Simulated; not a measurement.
# Cooling Ta2O5 (98 atoms) from the melt by DFT dynamics, part 5 of 5

Aim: cool Ta2O5 (98 atoms) from the melt with forces from DFT, and see what structure freezes in.

Kohn-Sham DFT, PBE, PAW (set soft_2), plane waves.

The cell: 70 O and 28 Ta. Sampling is at Γ alone, for a cell whose shortest periodic width is 11 Å. Spin–orbit coupling is left out.

So far, density (g/cm³): step 5 (structure statistics late in the run) 7.49; step 8 (local order late in the run) 7.49; step 10 (distances and neighbours after relaxation) 7.20.

## 11. Single point of the relaxed cell

The electronic structure is read at the final geometry, in a run of its own.

File input.yaml:

```yaml
crystal:
  lattice:
    - [11.36557, 0.37193, -0.11341]
    - [0.37193, 11.21309, 0.06362]
    - [-0.11341, 0.06362, 11.20859]
  atoms:
    - { symbol: O, position: [0.17416, 0.96996, 0.23076] }
    - { symbol: O, position: [0.44718, 0.90451, 0.43664] }
    - { symbol: O, position: [0.03257, 0.44662, 0.25966] }
    - { symbol: O, position: [0.25123, 0.77669, 0.00766] }
    [... 88 atom lines left out ...]
    - { symbol: Ta, position: [0.87634, 0.68224, 0.03888] }
    - { symbol: Ta, position: [0.87431, 0.51035, 0.28707] }
    - { symbol: Ta, position: [0.5221, 0.52962, 0.92511] }
    - { symbol: Ta, position: [0.19623, 0.62057, 0.9715] }
    - { symbol: Ta, position: [0.80848, 0.10947, 0.00224] }
    - { symbol: Ta, position: [0.26559, 0.90853, 0.90082] }
kpoints:
  mp_grid: { grid: [1, 1, 1] }
hamiltonian:
  xc: pbe
scf:
  occupations: { method: fermi_dirac, width: 0.05 }
output:
  forces: true
  stress: true
  populations: true
  dos:
    method: { smearing: { sigma: 0.1 } }
    de: 0.1
    projected: { site_lists: { O: [O], Ta: [Ta] } }
  eigenvalues: true
  write_density: true
  write_potential: true
  volumetric_format: npy
  elf: true
```

Launch:

```console
$ dft run input.yaml --threads 32 --pin off --max-ram 143360MiB --backend cuda --events-out ev --progress --plain --runs-dir out
```

Numbers of over 12 decimals in the logs are rounded to 6 here.

What it wrote:

```text
[...]
GPU FFT provider: cuFFT
GPU libraries: cuBLAS 13.8.1, cuFFT 12.4.0, cuSOLVER 12.3.2
[...]
Crystal: 98 atoms, lattice volume = 1426.712 Å³
Basis set: ecut = 420 eV, 27883 PW (Γ), exchange–correlation on 160×150×150 points (8 copies of the dense FFT grid, shifted against one another)
Bands: 490, of which v1, the nominal top of the filled ones, is band 392 counted from 1 (391 counted from 0)
Symmetry: 1 space group operations
[...]
k-points: 1
[...]
GPU buffer pool allocated for 450000 grid points (all kernels)
[...]
SCF iter   1: F=—  HF=-317918.754414 eV  |F-HF|=—  |Δ(HF+E_count)|=         —  Δρ=4.97e-3  dr2=2.86e-1  ethr=1.77e-3  ⟨swp⟩=6.0  Hψ=1812  notcnv=0  defer=35
[...]
SCF iter  11: F=-317918.733622 eV  HF=-317918.733622 eV  |F-HF|=3.02e-8  |Δ(HF+E_count)|=   1.72e-8  Δρ=1.85e-6  dr2=4.96e-8  ethr=1.28e-11  ⟨swp⟩=10.0  Hψ=3816  notcnv=0
SCF 1 converged in 11 iterations: F = -317918.733622 eV  dr2 = 4.96e-8
[...]
WARN: The input density's exchange-correlation potential varies sharply where the density is thin. Do not read a vacuum level from v_tot or v_xc, or from such a field of the output density. On a cell that repeats whose density bears no net charge and no dipole along the vacuum's axis use v_es (v_loc + v_h of the components); [...]
SCF converged after 11 iterations
Free energy (F): -317918.733622 eV
[...]
Internal energy: -317918.733622 eV  (E = F + TS)
E sigma→0 (E₀):  -317918.733622 eV
Fermi energy:    7.816450 eV
[...]
--- Forces (eV/Å), atoms counted from 1 ---
[... 98 lines of forces left out ...]
  max |Σ_I F_I| component: 9.81e-5 eV/Å
--- Stress (GPa, compression-positive) ---
        0.006464       0.018910      -0.021886
        0.018910       0.034553       0.002614
       -0.021886       0.002614       0.021220
  P = ⅓ Tr σ = 0.0207 GPa (0.207 kbar)
--- Band table (eV) ---
[... left out ...]
--- Löwdin populations: 98 sites ---
  site symbol       q [e]
[... 98 lines, one an atom, left out ...]
  spilling = 0.004819 (of n_electrons = 784.000000)
```

It took 2.2 s on 1 × NVIDIA GB200 with 32 threads of Arm Neoverse V2, shared host; peak memory 1.3 GiB; 6.3 s of CPU time.

That memory is the host's; the program planned up to 4.6 GiB on the GPU.

The program notes that the exchange-correlation potential is rough where the density is thin.

The run gave:

| Property | Result |
| --- | --- |
| free energy | -317918.7336 eV |
| free energy per atom | -3244.0687 eV/atom |
| SCF cycles | 11 |
| pressure | 0.02075 GPa |
| r.m.s. force component | 0.00683 eV/Å |
| longest force | 0.03411 eV/Å |
| Fermi energy | 7.816 eV |
| gap (highest filled to lowest empty level) | 3.235 eV |
| spilling of the projection | 0.004819 |

Löwdin charges by element and coordination (they lack the spilled electrons, 0.039 e an atom on average):

```
element  coordination  atoms  mean charge (e)  spread   least    most
      O           all     70           -0.649  0.0347  -0.731  -0.594
      O             2     51           -0.631  0.0212  -0.671  -0.594
      O             3     19           -0.696  0.0137  -0.731  -0.676
     Ta           all     28             1.76  0.0258    1.69    1.82
     Ta             5     12             1.76  0.0247    1.72    1.82
     Ta             6     13             1.76  0.0225    1.70    1.80
     Ta             7      3             1.74  0.0342    1.69    1.77
```

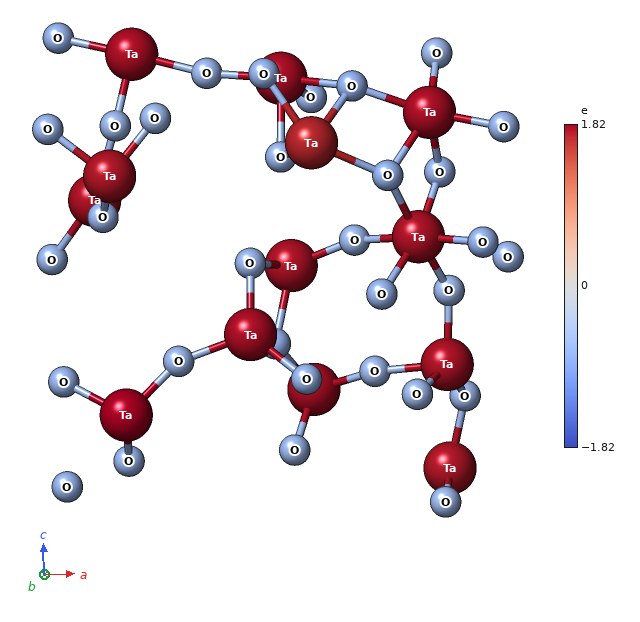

Atoms coloured by Löwdin charge. Drawn is a slice 5 Å thick, seen along the normal of the ac plane. Bonds to atoms that aren't drawn are left out.

Density of states as counts of states in windows of 1 eV (from the Fermi level), total and some projections:

```csv
from (eV),to (eV),total,O p,Ta d
-14,-8,0.0,0.0,0.0
-8,-7,8.0,5.4,1.9
-7,-6,67.7,45.8,17.9
-6,-5,75.1,53.3,18.5
-5,-4,74.2,57.6,13.4
-4,-3,80.4,68.9,8.6
-3,-2,90.2,83.8,4.4
-2,-1,24.5,23.4,0.7
-1,1,0.0,0.0,0.0
1,2,15.5,1.8,13.0
2,3,51.3,9.0,39.0
3,4,58.4,13.1,39.1
```

Between -26 and -14 eV lie 140 more states.

The stored curve holds about 560 of the 784 electrons; the rest, give or take the few that broadening carries across the Fermi level, lie in deeper levels below its range.

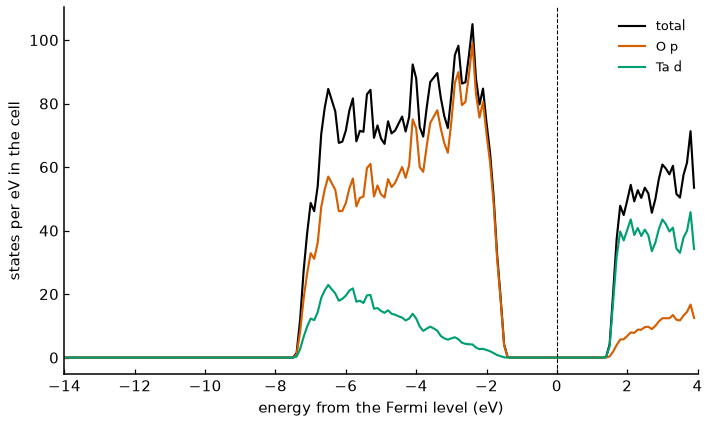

Total and projected density of states, with the broadening of the input.

Not all projections were asked for or kept, so they needn't add up to the total.

The levels nearest the highest filled one (over half full), pooled over k-points and spins:

```
level less the highest filled one (eV)  occupation
                                -0.243           2
                                -0.214           2
                                -0.208           2
                                -0.122           2
                               -0.0602           2
                                     0           2
                                  3.23           0
                                  3.28           0
                                  3.36           0
                                  3.39           0
                                  3.43           0
                                  3.46           0
```

Mean Löwdin charges: O -0.65, Ta +1.76 e (they miss 0.48 % of the electrons, so they add up to more than the cell's charge). The largest share in the top eV of filled states is O p (95 % of the projected weight), and in the lowest eV of empty states Ta d (82 % of the projected weight).

The surroundings of O37, whose charge lies farthest from its element's mean, nearest first, numbered as they follow in the input and with coordinates relative to it.

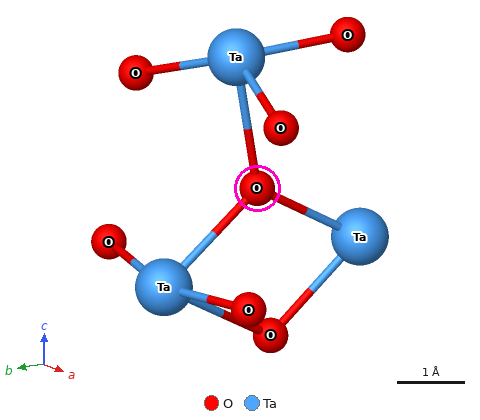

The atoms of the table, within 2.7 Å (arrows a, b, c point along x, y, z); some may hide others; the central atom is ringed.

| atom | x | y | z | distance (Å) | bonds | Löwdin charge (e) |
| --- | --- | --- | --- | --- | --- | --- |
| O37 | 0.00 | 0.00 | 0.00 | 0.00 | 3 | -0.73 |
| Ta93 | 1.99 | -0.48 | -0.38 | 2.09 | 5 | 1.75 |
| Ta91 | -0.90 | 1.08 | -1.56 | 2.10 | 6 | 1.70 |
| Ta80 | -1.38 | -0.58 | 1.64 | 2.22 | 7 | 1.77 |
| O23 | -1.03 | 1.49 | 1.79 | 2.54 | 3 | -0.71 |
| O60 | 1.62 | 0.89 | -1.78 | 2.57 | 3 | -0.69 |
| O46 | -1.91 | -1.76 | 0.24 | 2.61 | 2 | -0.62 |
| O62 | 0.11 | -1.57 | 2.16 | 2.67 | 2 | -0.61 |
| O65 | -0.07 | 2.65 | -0.44 | 2.69 | 3 | -0.70 |
| O49 | -1.26 | -0.72 | -2.27 | 2.70 | 2 | -0.64 |

The column of bonds counts only the pairs O-Ta within 2.76 Å; other neighbours, such as metal atoms beside each other in a compound, aren't counted, and periodic images can show an atom twice.

## 12. Functional HSE06

HSE06 mixes in a quarter of exact exchange at short range, which counters self-interaction, at a higher cost.

This step: Kohn-Sham DFT, HSE06, PAW (set soft_2), plane waves.

input.yaml, the sections that differ from step 11:

```yaml
hamiltonian:
  xc: hse06
output:
  forces: true
  stress: true
  populations: true
  dos:
    method: { smearing: { sigma: 0.08 } }
    de: 0.1
    projected: { site_lists: { O: [O], Ta: [Ta] } }
  eigenvalues: true
# crystal, kpoints, scf: as in step 11
```

What it wrote:

```text
[...]
Warning: output.stress: scf.exx.energy_threshold = 1e-6 eV is looser than the 1.6e-7 eV advised for a stress under a hybrid functional (1e-8 eV for each atom of the cell: 98, of which 16 are counted). Every SCF of the exchange loop can meet its threshold on dr2 while the loop round them stops early: [...]
exact exchange: scf.exx.singularity resolves to wigner_seitz, which cuts the screened interaction at the faces of the exchange supercell's Wigner-Seitz cell, so that each pair interacts once, at the shortest of its separations (the periodic images that this leaves out come, [...]
[...]
Crystal: 98 atoms, lattice volume = 1426.712 Å³
Basis set: ecut = 420 eV, 27883 PW (Γ), exchange–correlation on 160×150×150 points (8 copies of the dense FFT grid, shifted against one another)
Bands: 490, of which v1, the nominal top of the filled ones, is band 392 counted from 1 (391 counted from 0)
Symmetry: 1 space group operations
[...]
k-points: 1
[...]
SCF iter   1: F=—  HF=-317918.687953 eV  |F-HF|=—  |Δ(HF+E_count)|=         —  Δρ=6.37e-3  dr2=5.56e-1  ethr=1.77e-3  ⟨swp⟩=6.0  Hψ=2124  notcnv=0
[...]
SCF iter   2: F=—  HF=-317918.704273 eV  |F-HF|=—  |Δ(HF+E_count)|=   1.63e-2  Δρ=5.89e-3  dr2=5.31e-1  ethr=7.10e-5  ⟨swp⟩=9.0  Hψ=1673  notcnv=0  defer=2
[...]
SCF iter   5: F=-317918.606750 eV  HF=-317918.606461 eV  |F-HF|=2.89e-4  |Δ(HF+E_count)|=   2.92e-3  Δρ=3.16e-4  dr2=6.05e-4  ethr=3.10e-6  ⟨swp⟩=3.0  Hψ=976  notcnv=0
SCF 1 stopped early in 5 iterations: F = -317918.606750 eV  dr2 = 6.05e-4
[...]
Exchange kernel: α = 0.2500, screened, ω = 0.2079 Å⁻¹, Wigner–Seitz truncation, v(0) = 957.3194 eV·Å³, q-mesh 1×1×1, nearest image of the exchange supercell L = 11.21 Å, pair-density grid 60×60×60, without the augmentation charges, whose exchange is taken in its separable form (sized by the pseudopotential files, [...]
Frozen-core exchange: fock
SCF iter   1: F=—  HF=-317920.396209 eV  |F-HF|=—  |Δ(HF+E_count)|=         —  Δρ=1.37e-2  dr2=4.46e0  ethr=7.72e-7  ⟨swp⟩=8.0  Hψ=2607  notcnv=0
[...]
SCF iter   2: F=—  HF=-317919.474134 eV  |F-HF|=—  |Δ(HF+E_count)|=   9.22e-1  Δρ=1.24e-2  dr2=1.99e0  ethr=7.72e-7  ⟨swp⟩=6.0  Hψ=2372  notcnv=0
[...]
SCF iter   8: F=-317919.418747 eV  HF=-317919.418878 eV  |F-HF|=1.31e-4  |Δ(HF+E_count)|=   4.21e-4  Δρ=8.36e-5  dr2=1.61e-4  ethr=9.31e-8  ⟨swp⟩=4.0  Hψ=1173  notcnv=0
SCF 2 stopped early in 8 iterations: F = -317919.418747 eV  dr2 = 1.61e-4
  Residual-converged pass: ⟨swp⟩=5.0  Hψ=1508  notcnv=0  max |occ|·‖R‖ = 6.2e-6 eV (tolerance 6.7e-6 eV)  dr2=1.63e-4  dr2_onsite=4.75e-6  max |Δocc| = 0.0e0
[...]
hybrid outer 1: dexx = +4.275e-1 eV, tail = 5.96e-4 eV
[...]
Frozen-core exchange: fock
SCF iter   1: F=—  HF=-317919.413738 eV  |F-HF|=—  |Δ(HF+E_count)|=         —  Δρ=4.73e-5  dr2=1.67e-5  ethr=3.80e-7  ⟨swp⟩=10.0  Hψ=1274  notcnv=0
[...]
SCF iter   2: F=—  HF=-317919.413741 eV  |F-HF|=—  |Δ(HF+E_count)|=   3.24e-6  Δρ=2.18e-5  dr2=4.20e-6  ethr=1.64e-9  ⟨swp⟩=4.0  Hψ=1452  notcnv=0
[...]
SCF iter   7: F=-317919.413751 eV  HF=-317919.413751 eV  |F-HF|=1.92e-9  |Δ(HF+E_count)|=   6.58e-9  Δρ=4.47e-7  dr2=2.70e-9  ethr=7.21e-12 (applied; sched 1.84e-12)  ⟨swp⟩=5.0  Hψ=897  notcnv=0  defer=2
SCF 3 converged in 7 iterations: F = -317919.413751 eV  dr2 = 2.70e-9
[...]
hybrid outer 2: dexx = +1.188e-5 eV, tail = 5.86e-8 eV, Δε = 4.43e-3 eV (about 4.90e-5 eV left of the loop's levels), ΔF = 8.08e-3 eV/Å (tail 4.12e-4)
hybrid SCF converged: 2 outer / 15 inner (+5 warm-up), last move |dexx| = 1.19e-5 eV, tail = 5.86e-8 eV
Stability not checked: this state was not tested for a lower state beside it, because the functional holds exact exchange (a hybrid, or Hartree-Fock), whose exchange loop this test does not read (fock_operator; see scf.lower_state_search)
Free energy (F): -317919.413752 eV
Frozen-core exchange: fock
[...]
Internal energy: -317919.413752 eV  (E = F + TS)
E sigma→0 (E₀):  -317919.413752 eV
Fermi energy:    7.468163 eV
[...]
Σ components = -317919.413752   (vs F -317919.413752, Δ=0.00e0)
--- Forces (eV/Å), atoms counted from 1 ---
[... 98 lines of forces left out ...]
  max |Σ_I F_I| component: 1.06e-4 eV/Å
--- Stress (GPa, compression-positive) ---
       -5.958791       0.193033       0.135578
        0.193033      -5.794419       0.045098
        0.135578       0.045098      -5.700320
  P = ⅓ Tr σ = -5.8178 GPa (-58.178 kbar)
--- Band table (eV) ---
[... left out ...]
--- Löwdin populations: 98 sites ---
  site symbol       q [e]
[... 98 lines, one an atom, left out ...]
  spilling = 0.005321 (of n_electrons = 784.000000)
```

The job ended after 14 s (1 × NVIDIA GB200 with 32 threads; peak memory 5.7 GiB; 2.6 min of CPU time).

That memory is the host's.

The program notes that the exchange threshold is loose for the stress.

Geometry and reference: those of the single point of the relaxed cell.

Forces differ from those of the single point of the relaxed cell by 204 meV/Å r.m.s.; the pressure by -5.8 GPa and the gap by +1.5 eV.

Read from the output:

```yaml
free_energy: -317919.4138 eV
free_energy_per_atom: -3244.0757 eV/atom
scf_cycles: 20
pressure: -5.818 GPa
r_m_s_force_component: 0.2032 eV/Å
longest_force: 0.7684 eV/Å
fermi_energy: 7.468 eV
spacing_of_highest_filled_and_lowest_empty_level: 4.697 eV
spilling_of_the_projection: 0.005321
```

Length of the force by element and coordination:

```
element  coordination  atoms  mean length of the force (eV/Å)  spread   least   most
      O           all     70                            0.349   0.141   0.109  0.768
      O             2     51                            0.372   0.150   0.109  0.768
      O             3     19                            0.289   0.088   0.127  0.435
     Ta           all     28                            0.262   0.101  0.0523  0.469
     Ta             5     12                            0.246  0.0971  0.0523  0.419
     Ta             6     13                            0.266  0.0965   0.116  0.452
     Ta             7      3                            0.305   0.117   0.214  0.469
```

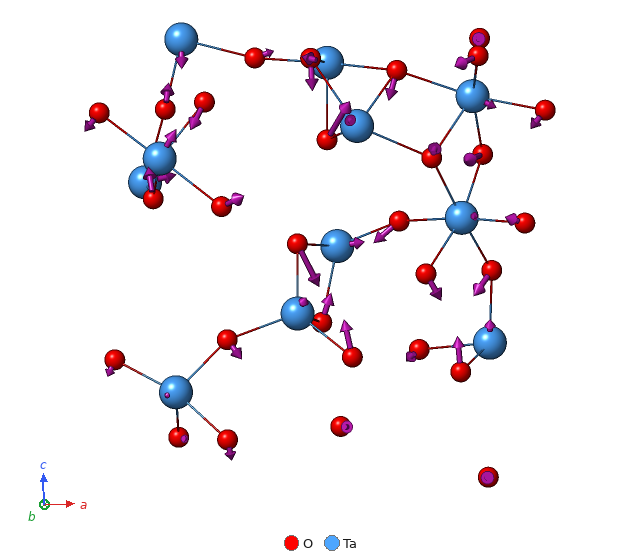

Forces as arrows; the longest in the cell is 0.768 eV/Å. Drawn is a slice 4 Å thick, seen along the normal of the ac plane. Bonds to atoms that aren't drawn are left out.

Löwdin charges by element and coordination (they lack the spilled electrons, 0.043 e an atom on average):

| element | coordination | atoms | mean charge (e) | spread | least | most |
| --- | --- | --- | --- | --- | --- | --- |
| O | all | 70 | -0.711 | 0.0348 | -0.795 | -0.656 |
| O | 2 | 51 | -0.694 | 0.0217 | -0.735 | -0.656 |
| O | 3 | 19 | -0.758 | 0.0143 | -0.795 | -0.738 |
| Ta | all | 28 | 1.93 | 0.0282 | 1.85 | 1.99 |
| Ta | 5 | 12 | 1.93 | 0.0261 | 1.89 | 1.99 |
| Ta | 6 | 13 | 1.93 | 0.0253 | 1.87 | 1.98 |
| Ta | 7 | 3 | 1.91 | 0.0396 | 1.85 | 1.94 |

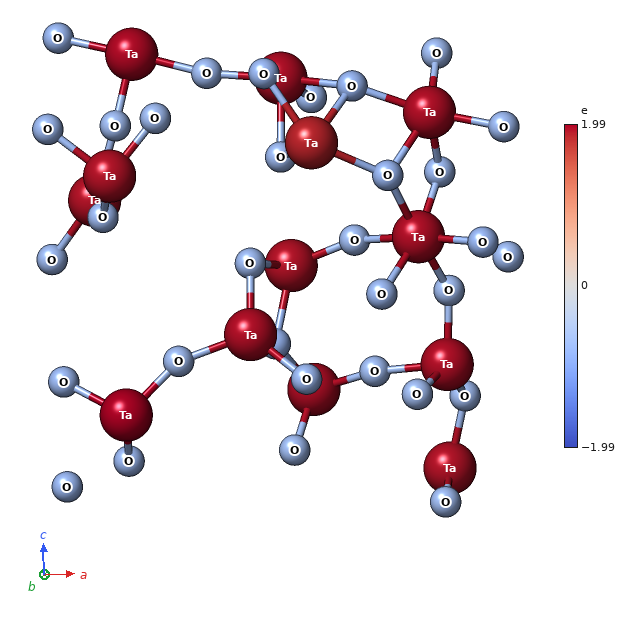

Atoms coloured by Löwdin charge. Drawn is a slice 5 Å thick, seen along the normal of the ac plane. Bonds to atoms that aren't drawn are left out.

Density of states as counts of states in windows of 1 eV (from the Fermi level), total and some projections:

```csv
from (eV),to (eV),total,O p,Ta d
-18,-9,0.0,0.0,0.0
-9,-8,16.7,11.5,4.0
-8,-7,65.8,45.2,16.9
-7,-6,70.4,51.2,16.1
-6,-5,67.6,53.4,11.3
-5,-4,76.7,66.1,7.8
-4,-3,83.7,77.6,4.1
-3,-2,39.2,37.5,1.1
-2,2,0.0,0.0,0.0
2,3,30.4,3.3,25.5
3,4,49.9,8.4,37.7
4,5,51.6,10.6,34.5
```

The curve was stored every 0.10 eV, coarse against its broadening of 0.08 eV, so these counts are rough.

Between -26 and -18 eV lie 140 more states.

The stored curve holds about 560 of the 784 electrons; the rest, give or take the few that broadening carries across the Fermi level, lie in deeper levels below its range.

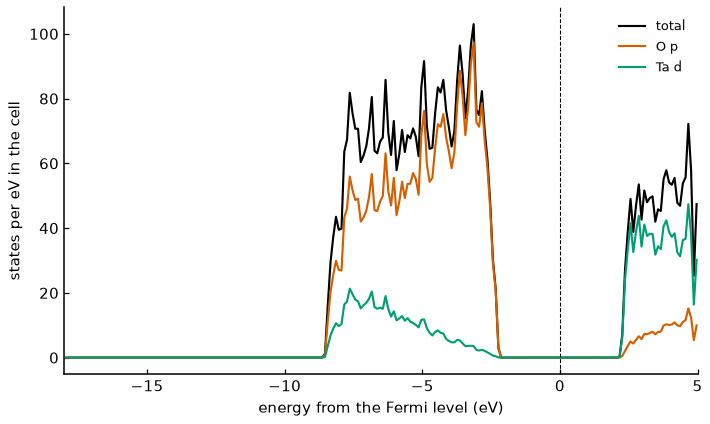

Total and projected density of states, with the broadening of the input.

Not all projections were asked for or kept, so they needn't add up to the total.

The levels nearest the highest filled one (over half full), pooled over k-points and spins:

```csv
level less the highest filled one (eV),occupation
-0.238,2
-0.222,2
-0.206,2
-0.122,2
-0.0451,2
0,2
4.70,0
4.75,0
4.82,0
4.86,0
4.90,0
4.94,0
```

## 13. What came out

| Property | Result |
| --- | --- |
| mean temperature, second half (liquid at 2550 K) | 2637 K |
| temperature swing, second half (liquid at 2550 K) | 162.6 K |
| mean pressure, second half (liquid at 2550 K) | 3.963 GPa |
| slope of the conserved energy against time, by least squares (liquid at 2550 K) | -0.1765 meV/atom/ps |
| mean temperature, second half (held at 300 K) | 304.5 K |
| temperature swing, second half (held at 300 K) | 26.84 K |
| slope of the conserved energy against time, by least squares (held at 300 K) | -0.012 meV/atom/ps |
| energy change in the relaxation (cell and atoms relaxed) | -50.53 meV/atom |
| r.m.s. displacement (cell and atoms relaxed) | 0.369 Å |
| largest displacement (cell and atoms relaxed) | 1.051 Å |
| free energy per atom | -3244.0687 eV/atom |
| density | 7.2 g/cm³ |
| pressure | 0.02075 GPa |
| r.m.s. force component | 0.00683 eV/Å |
| gap (highest filled to lowest empty level) | 3.235 eV |
| wall time of the 8 DFT runs | 25 min |

Melting at 3400 K: by the end of the lags followed (0.49 ps), the least mobile element has a mean square displacement of 1.2 Å², too little over such short lags to show that the memory of the start is lost. Liquid at 2550 K: by the end of the lags followed (0.51 ps), the least mobile element has a mean square displacement of 0.79 Å², too little over such short lags to show that the memory of the start is lost. Liquid at 2550 K: by these cutoffs 47 % of O atoms have 2 and 39 % of Ta atoms have 6 bonded neighbours. Quench from 2550 to 300 K: the potential energy falls by 363 meV/atom from the first block (2439 K) to the last (391 K); harmonic vibrations alone would give 265 meV/atom, and the rest comes from structural change and anharmonicity. Held at 300 K: with the cutoffs above, 69 % of O atoms have 2 and 57 % of Ta atoms have 6 bonded neighbours. Cell and atoms relaxed: the relaxation changed the energy by -50.5 meV/atom, and atoms moved by 0.37 Å r.m.s., 1.1 Å at most.

Cell and atoms relaxed: counting bonds as in the table, 73 % of O atoms have 2 and 46 % of Ta atoms have 6 bonded neighbours. Between filled and empty levels lie 3.23 eV (at Γ alone); a semilocal functional tends to put such gaps too low. In a disordered cell it changes from sample to sample, and tail or defect levels can set it. HSE06 at the same geometry puts the gap at 4.70 eV, a change of +1.46 eV.

**Limits.** The cell was cooled in DFT dynamics at 688 K/ps, far faster than any laboratory quench, so it likely holds more defects and strain than a real glass. At the set density the liquid holds a mean pressure of 4.0 GPa, so this isn't the functional's own density for the liquid at that temperature.

Against the measurements quoted at the start:

```csv
quantity,measured,this cell,difference,method of the measurement
"nearest O–O distance, glass",2.7 Å,2.77 Å,+2.6 %,synchrotron X-ray PDF
"number of O about Ta, glass",6.5,5.68,-12.6 %,electron diffraction PDF + RMC refinement
```

The cell differs from the measured distances by up to 2.6 % and neighbour counts by up to 12.6 %. Distances of this cell are positions of the first main peak of g(r), or bond means where the peak is narrow; means over all bonds within a cutoff lie farther out for broad shells. The structures come from short DFT dynamics in a small cell, at a density set beforehand until any relaxation of the cell. Our coordination numbers hang on a cutoff, and experiments count neighbours in their own ways.

[Logs are printed without paths, hosts, clocks, repeated set-up lines and the standing remarks that a program may print on its own settings, such as how far it seeks lower states.]

[Hosts, paths, dates, database ids (printed as entryN), source tags and the programs' standing remarks are cut or masked in the printed files.]
